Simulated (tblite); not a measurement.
**C3H10O2SSi3: geometry relaxation**

System: C3H10O2SSi3.
Method: GFN2-xTB geometry optimisation, gas phase (tblite 0.8.0).

It belongs to a series of runs on one base structure; here: H on C replaced by SOCH3.

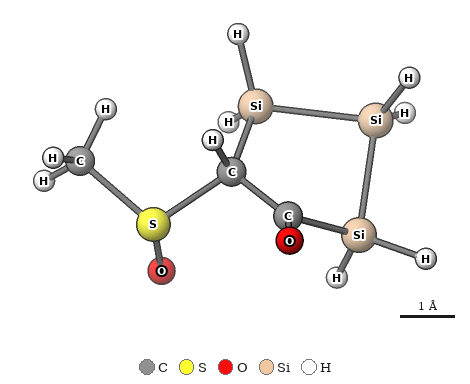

**Figure 1.** The structure as given in the input (ball-and-stick view, seen at a tilt).

Summary

| quantity | value |
| --- | --- |
| outcome | converged |
| total energy | −762.5682 eV |
| hardware | 1 CPU thread, shared host |
| wall time | 2 s |
| peak memory | 0.18 GiB |

Input
```
{"job": {"kind": "relax", "xc": "GFN2-xTB", "basis": "xTB"}, "charge": 0, "multiplicity": 1}
C      3.073300    -0.315000     0.130000
S      1.571700    -1.207200    -0.392800
O      1.177300    -2.275500     0.597400
C      0.308700     0.058300    -0.661000
Si    -0.089500     1.052700     0.806300
Si    -2.346700     1.137500     0.671600
Si    -2.277000    -0.850000    -0.399500
C     -0.801200    -0.473200    -1.404000
O     -0.778300    -0.669000    -2.637100
H      3.671700    -0.138000    -0.757500
H      2.707300     0.642000     0.573300
H      3.603700    -0.948100     0.886100
H      0.825400     0.757000    -1.361400
H      0.235800     0.405300     2.090300
H      0.466600     2.399300     0.694200
H     -2.997700     1.085300     1.963200
H     -2.751500     2.227000    -0.214900
H     -2.096400    -1.923700     0.578800
H     -3.513000    -0.955400    -1.170600
```

The first line tells a small driver script what to run in tblite; the rest is the geometry in Å.

Launched with:
```bash
OMP_NUM_THREADS=1 python <driver script> task.json out
```

Log
```
step      E/eV     max force
  0    -760.91149    4.176
  1    -761.45218    3.422
  2    -761.72629    1.398
  3    -761.84916    0.824
  4    -761.91814    0.557
  5    -761.97036    0.620
  6    -762.02368    0.559
  7    -762.07016    0.570
  8    -762.11459    0.474
  9    -762.15372    0.420
 10    -762.18366    0.431
 11    -762.20337    0.338
 12    -762.21803    0.256
 13    -762.22682    0.193
 14    -762.23391    0.261
 15    -762.24086    0.241
 16    -762.24657    0.163
 17    -762.25127    0.183
 18    -762.25541    0.156
 19    -762.25943    0.185
 20    -762.26349    0.166
 21    -762.26754    0.150
 22    -762.27173    0.153
 23    -762.27632    0.164
 24    -762.28148    0.185
 25    -762.28668    0.179
 26    -762.29048    0.152
 27    -762.29245    0.092
 28    -762.29367    0.071
 29    -762.29495    0.097
 30    -762.29668    0.117
 31    -762.29887    0.145
 32    -762.30105    0.116
 33    -762.30288    0.104
 34    -762.30458    0.099
 35    -762.30664    0.117
 36    -762.30926    0.125
 37    -762.31199    0.115
 38    -762.31418    0.112
 39    -762.31602    0.133
 40    -762.31838    0.144
 41    -762.32210    0.198
 42    -762.32680    0.231
 43    -762.33121    0.193
 44    -762.33466    0.159
 45    -762.33780    0.159
 46    -762.34064    0.154
 47    -762.34503    0.179
 48    -762.34857    0.146
 49    -762.35166    0.124
 50    -762.35424    0.129
 51    -762.35664    0.129
 52    -762.35858    0.122
 53    -762.36066    0.140
 54    -762.36337    0.158
 55    -762.36980    0.174
 56    -762.37505    0.176
 57    -762.37954    0.131
 58    -762.38282    0.153
 59    -762.38459    0.191
 60    -762.38800    0.234
 61    -762.39092    0.153
 62    -762.39788    0.147
 63    -762.40100    0.192
 64    -762.40499    0.225
 65    -762.40979    0.161
 66    -762.41461    0.166
 67    -762.41992    0.170
 68    -762.42650    0.232
 69    -762.43304    0.285
 70    -762.42757    0.478
 71    -762.44262    0.201
 72    -762.44676    0.190
 73    -762.45797    0.226
 74    -762.46185    0.208
 75    -762.47097    0.169
 76    -762.47414    0.289
 77    -762.47824    0.188
 78    -762.48219    0.103
 79    -762.48537    0.185
 80    -762.48874    0.161
 81    -762.49275    0.227
 82    -762.49634    0.242
 83    -762.50030    0.160
 84    -762.50437    0.117
 85    -762.50758    0.126
 86    -762.50949    0.126
 87    -762.51086    0.117
 88    -762.51230    0.095
 89    -762.51377    0.074
 90    -762.51507    0.072
 91    -762.51623    0.081
 92    -762.51750    0.104
 93    -762.51912    0.123
 94    -762.52132    0.139
 95    -762.52409    0.124
 96    -762.52707    0.124
 97    -762.52989    0.156
 98    -762.53247    0.148
 99    -762.53512    0.130
100    -762.53832    0.109
101    -762.54228    0.162
102    -762.54540    0.187
103    -762.54692    0.183
104    -762.54892    0.091
105    -762.55019    0.071
106    -762.55189    0.087
107    -762.55332    0.104
108    -762.55441    0.054
109    -762.55522    0.063
110    -762.55604    0.096
111    -762.55693    0.102
112    -762.55766    0.086
113    -762.55815    0.048
114    -762.55857    0.057
115    -762.55915    0.078
116    -762.55988    0.099
117    -762.56065    0.081
118    -762.56131    0.064
119    -762.56191    0.050
120    -762.56242    0.050
121    -762.56288    0.042
122    -762.56321    0.043
123    -762.56357    0.048
124    -762.56396    0.047
125    -762.56432    0.047
126    -762.56456    0.037
127    -762.56474    0.042
128    -762.56492    0.036
129    -762.56516    0.045
130    -762.56545    0.044
131    -762.56571    0.042
132    -762.56587    0.030
133    -762.56593    0.019
134    -762.56598    0.018
135    -762.56604    0.015
136    -762.56614    0.030
137    -762.56624    0.035
138    -762.56636    0.033
139    -762.56646    0.023
140    -762.56655    0.018
141    -762.56663    0.020
142    -762.56671    0.022
143    -762.56679    0.020
144    -762.56689    0.023
145    -762.56702    0.027
146    -762.56719    0.037
147    -762.56736    0.034
148    -762.56750    0.028
149    -762.56761    0.034
150    -762.56770    0.020
151    -762.56778    0.016
152    -762.56782    0.015
153    -762.56786    0.014
154    -762.56792    0.020
155    -762.56800    0.025
156    -762.56808    0.020
157    -762.56813    0.014
158    -762.56816    0.010
```

Trajectory as extended XYZ (Å, eV, eV/Å), 6 of the 159 frames kept, from step=0 to step=158
```
19
Properties=species:S:1:pos:R:3:forces:R:3 step=0 energy=-760.91149
C     3.0733   -0.3150    0.1300   -0.3580   0.7990   1.7440
S     1.5717   -1.2072   -0.3928    0.2830  -3.9390  -1.3570
O     1.1773   -2.2755    0.5974    0.2350   2.2630  -0.5060
C     0.3087    0.0583   -0.6610    1.8790   1.5820  -0.8740
Si   -0.0895    1.0527    0.8063   -0.4380   1.4030   2.5010
Si   -2.3467    1.1375    0.6716   -0.4250   0.4680   0.1490
Si   -2.2770   -0.8500   -0.3995   -2.5020  -1.0440   0.7660
C    -0.8012   -0.4732   -1.4040   -0.0750  -1.5720  -3.2320
O    -0.7783   -0.6690   -2.6371    0.1910   0.5970   1.8620
H     3.6717   -0.1380   -0.7575   -0.1000  -0.0800   0.1290
H     2.7073    0.6420    0.5733    0.7690  -0.6010  -0.1390
H     3.6037   -0.9481    0.8861   -0.4540   0.7060  -0.7510
H     0.8254    0.7570   -1.3614    0.2900  -0.5760   0.1310
H     0.2358    0.4053    2.0903    0.3890   0.0740  -0.3070
H     0.4666    2.3993    0.6942    0.5150  -0.0500   0.0400
H    -2.9977    1.0853    1.9632   -0.2510   0.2940   0.1350
H    -2.7515    2.2270   -0.2149   -0.2340   0.1530   0.2250
H    -2.0964   -1.9237    0.5788    0.1330  -0.0610  -0.2590
H    -3.5130   -0.9554   -1.1706    0.1510  -0.4160  -0.2580
19
Properties=species:S:1:pos:R:3:forces:R:3 step=32 energy=-762.30105
C     2.9566   -0.3285    0.1319   -0.0020  -0.0270  -0.0040
S     1.4448   -1.2846   -0.3739    0.0280   0.0710   0.0030
O     0.8736   -1.8537    0.8497    0.0460   0.0360  -0.0030
C     0.3710    0.1858   -0.7493    0.0740  -0.0320   0.0830
Si   -0.0372    1.1417    0.8696    0.0430   0.0190  -0.0070
Si   -2.3581    1.1017    0.7518   -0.0150  -0.0260  -0.0260
Si   -2.3749   -0.9065   -0.4282   -0.0610   0.0150   0.0390
C    -0.7890   -0.4819   -1.4397    0.0250  -0.0260  -0.0330
O    -0.7339   -0.7462   -2.6245    0.0130   0.0380  -0.0380
H     3.5240   -0.1008   -0.7653   -0.0800  -0.0390  -0.0130
H     2.6994    0.5847    0.6560   -0.0010  -0.0720   0.0300
H     3.5352   -0.9843    0.7747   -0.0150   0.0150   0.0030
H     0.9510    0.7496   -1.4852   -0.0150  -0.0380   0.0170
H     0.5321    0.4175    2.0121   -0.0140   0.0900  -0.0670
H     0.7562    2.3841    0.7650   -0.0200  -0.0270  -0.0020
H    -3.0373    1.2008    2.0481   -0.0080  -0.0180   0.0010
H    -2.8558    2.2606   -0.0091   -0.0320  -0.0060   0.0310
H    -2.0855   -2.0537    0.4350    0.0070   0.0180  -0.0650
H    -3.3821   -1.2773   -1.4262    0.0270   0.0070   0.0530
19
Properties=species:S:1:pos:R:3:forces:R:3 step=63 energy=-762.40100
C     2.9023   -0.5796    0.2111    0.0000   0.0230   0.0700
S     1.2227   -1.3252    0.0007   -0.0310  -0.0620   0.1320
O     0.6402   -1.4149    1.3510    0.0040   0.0510  -0.1340
C     0.4452    0.1670   -0.7418    0.0150  -0.0070  -0.0990
Si   -0.0455    1.3753    0.6879    0.0100   0.0240  -0.0550
Si   -2.3200    0.9133    0.8594   -0.1000   0.0570   0.0820
Si   -2.2773   -0.9338   -0.5489    0.0040  -0.0010  -0.0960
C    -0.7274   -0.3333   -1.5385    0.0170  -0.0180  -0.0420
O    -0.7225   -0.2836   -2.7544   -0.0370  -0.0180   0.1880
H     3.2120   -0.1504   -0.7360    0.0350  -0.0860   0.0500
H     2.8654    0.1800    0.9860   -0.0110  -0.0470  -0.0460
H     3.5790   -1.3798    0.5045   -0.0640   0.0790  -0.0240
H     1.1771    0.5696   -1.4458    0.0030   0.0610   0.0480
H     0.7708    1.1748    1.8861    0.0540  -0.0230  -0.0870
H     0.4438    2.6478    0.1283   -0.0290   0.0690   0.0520
H    -2.8090    0.7432    2.2386    0.0530  -0.0310  -0.0920
H    -3.1378    2.0337    0.3514    0.0540  -0.0320   0.0230
H    -1.9496   -2.1829    0.1337    0.0330  -0.0480  -0.0270
H    -3.2792   -1.2119   -1.5809   -0.0090   0.0100   0.0570
19
Properties=species:S:1:pos:R:3:forces:R:3 step=95 energy=-762.52409
C     2.7665   -0.7941    0.4113   -0.0180   0.0400   0.0010
S     0.9766   -1.1840    0.1962    0.0820  -0.0540  -0.0350
O     0.3584   -0.8220    1.4956   -0.0960  -0.0200   0.0500
C     0.4966    0.2308   -0.8435    0.0210   0.0290  -0.0290
Si   -0.0517    1.5473    0.4895    0.0190  -0.0100  -0.1220
Si   -2.1320    0.6785    1.0341   -0.0280   0.0300  -0.0610
Si   -2.1425   -0.9454   -0.6373   -0.0280   0.0260   0.0360
C    -0.6853   -0.1871   -1.6537   -0.0150   0.0420   0.0250
O    -0.7744    0.0463   -2.8433    0.0690   0.0240   0.0130
H     3.1813   -0.4724   -0.5358    0.0280   0.0040   0.0060
H     2.8572   -0.0278    1.1722   -0.0040   0.0570  -0.0600
H     3.2685   -1.6969    0.7473   -0.0610  -0.0050  -0.0170
H     1.3158    0.5566   -1.4855   -0.0240  -0.0630   0.0310
H     1.1179    1.7587    1.3395    0.0290   0.0090   0.0520
H    -0.0979    2.7742   -0.3298    0.0190   0.0100   0.0050
H    -2.3334    0.2197    2.4032    0.0210  -0.0430   0.0880
H    -3.1616    1.7209    0.8420   -0.0240  -0.0020   0.0170
H    -1.6969   -2.2880   -0.2575   -0.0220  -0.0790   0.0240
H    -3.2728   -1.1060   -1.5520    0.0300   0.0060  -0.0220
19
Properties=species:S:1:pos:R:3:forces:R:3 step=126 energy=-762.56456
C     2.7062   -0.7233    0.4758    0.0110   0.0050  -0.0010
S     0.9746   -1.2247    0.1183    0.0100  -0.0120  -0.0050
O     0.2294   -1.0052    1.3805   -0.0130   0.0030   0.0340
C     0.5082    0.2231   -0.8792    0.0020  -0.0220  -0.0140
Si   -0.0344    1.5773    0.4063   -0.0100  -0.0110   0.0010
Si   -2.0316    0.6073    1.1019    0.0180  -0.0090  -0.0260
Si   -2.1456   -0.9314   -0.6438    0.0000   0.0130  -0.0190
C    -0.6950   -0.1661   -1.6753   -0.0030  -0.0030  -0.0010
O    -0.7935    0.0935   -2.8578   -0.0020  -0.0100   0.0060
H     3.2557   -0.7089   -0.4582   -0.0010  -0.0030  -0.0050
H     2.7112    0.2491    0.9515    0.0250   0.0120  -0.0050
H     3.1276   -1.4671    1.1442   -0.0080  -0.0050   0.0070
H     1.3361    0.5068   -1.5279   -0.0110   0.0100  -0.0080
H     1.1300    1.7900    1.2745    0.0010  -0.0040   0.0200
H    -0.0539    2.7886   -0.4280   -0.0200   0.0070   0.0000
H    -2.0386    0.0930    2.4697   -0.0090   0.0100  -0.0080
H    -3.1260    1.6018    1.0585   -0.0030   0.0160   0.0260
H    -1.7820   -2.3230   -0.3595    0.0050  -0.0050  -0.0080
H    -3.2882   -0.9715   -1.5590    0.0070   0.0070   0.0060
19
Properties=species:S:1:pos:R:3:forces:R:3 step=158 energy=-762.56816
C     2.7301   -0.7146    0.4484    0.0010   0.0030   0.0020
S     0.9854   -1.2138    0.1492   -0.0060   0.0000   0.0020
O     0.2687   -0.9604    1.4223    0.0050  -0.0030   0.0000
C     0.5045    0.2189   -0.8659    0.0000  -0.0030   0.0000
Si   -0.0428    1.5582    0.4350    0.0030   0.0050  -0.0080
Si   -2.0579    0.6095    1.0971   -0.0010   0.0030   0.0010
Si   -2.1666   -0.9145   -0.6609    0.0070  -0.0030   0.0010
C    -0.6850   -0.1870   -1.6736    0.0020   0.0050   0.0020
O    -0.7520    0.0269   -2.8676    0.0000   0.0040   0.0020
H     3.2645   -0.7922   -0.4917   -0.0020  -0.0060   0.0030
H     2.7692    0.2949    0.8389   -0.0010  -0.0050  -0.0070
H     3.1432   -1.4103    1.1717   -0.0010   0.0000  -0.0020
H     1.3324    0.5106   -1.5114   -0.0040   0.0010   0.0010
H     1.1114    1.7637    1.3174   -0.0050  -0.0010   0.0010
H    -0.0648    2.7797   -0.3871   -0.0040  -0.0020   0.0040
H    -2.0894    0.0608    2.4509   -0.0010   0.0050   0.0060
H    -3.1357    1.6230    1.0807    0.0020  -0.0040  -0.0020
H    -1.8257   -2.3123   -0.3728    0.0020   0.0020  -0.0030
H    -3.2992   -0.9319   -1.5879    0.0040  -0.0040  -0.0020
```

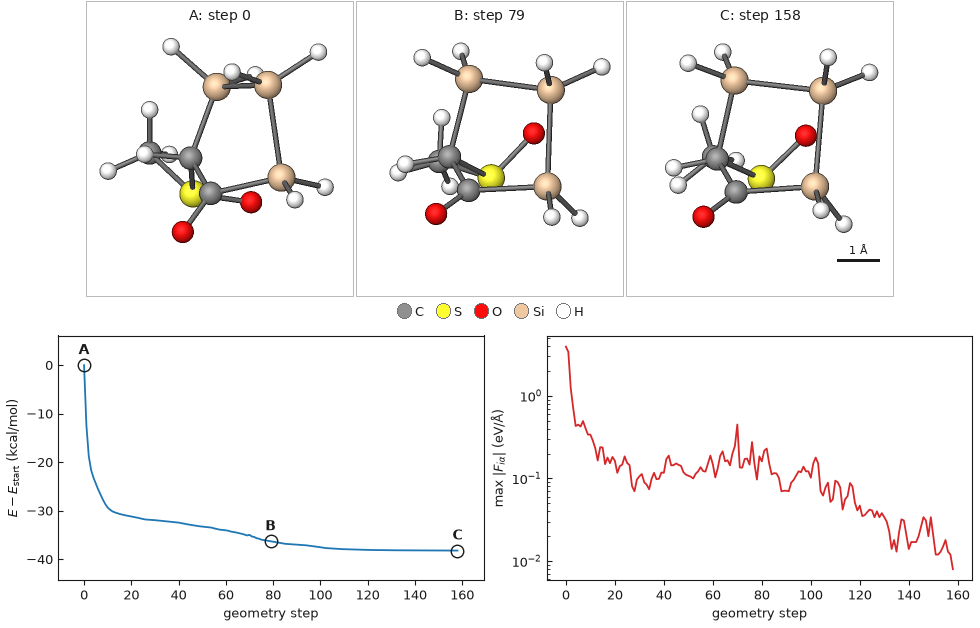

**Figure 2.** Frames of the relaxation (ball-and-stick view, seen at a tilt) above the curves, on which the letters mark them (steps are counted from 0).

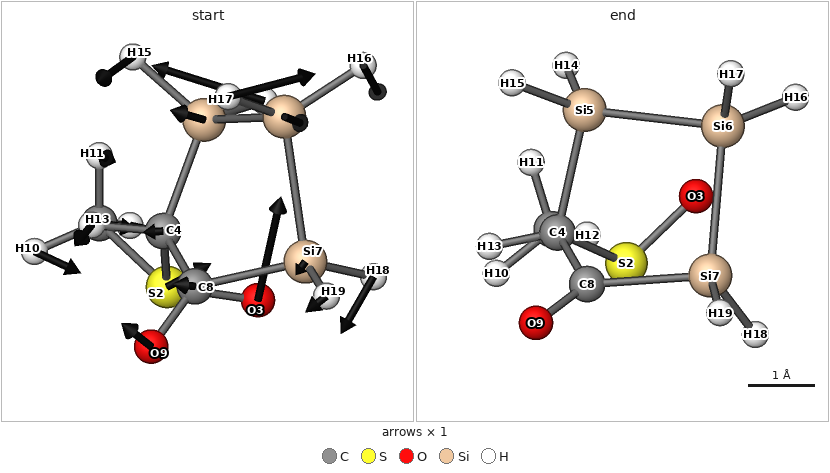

**Figure 3.** Before (left) and after (right) the relaxation, at one scale (ball-and-stick view, seen at a tilt). The black arrows give the displacements, at true length. H14 moves most after the best rigid fit: 1.83 Å. Largest moves by element: H 1.83 Å, O 1.81 Å, S 0.80 Å, Si 0.75 Å, C 0.58 Å. Distances before and after: C4–Si5 1.817 → 1.946 Å, Si7–C8 1.825 → 1.936 Å, Si6–Si7 2.259 → 2.329 Å, Si5–Si6 2.263 → 2.324 Å. Among the angles that change: Si6–Si5–H14 106.8° → 124.6°, Si6–Si7–H19 106.7° → 121.5°, H16–Si6–H17 116.3° → 104.6°. Over 158 geometry steps the energy falls by 38.2 kcal/mol. Largest force component: 3.9 eV/Å at the start, 0.008 eV/Å at the end. (Atoms are counted from 1 in the order of the input.)

Hardware used: one thread of Arm Neoverse V1. The machine was shared with other jobs.
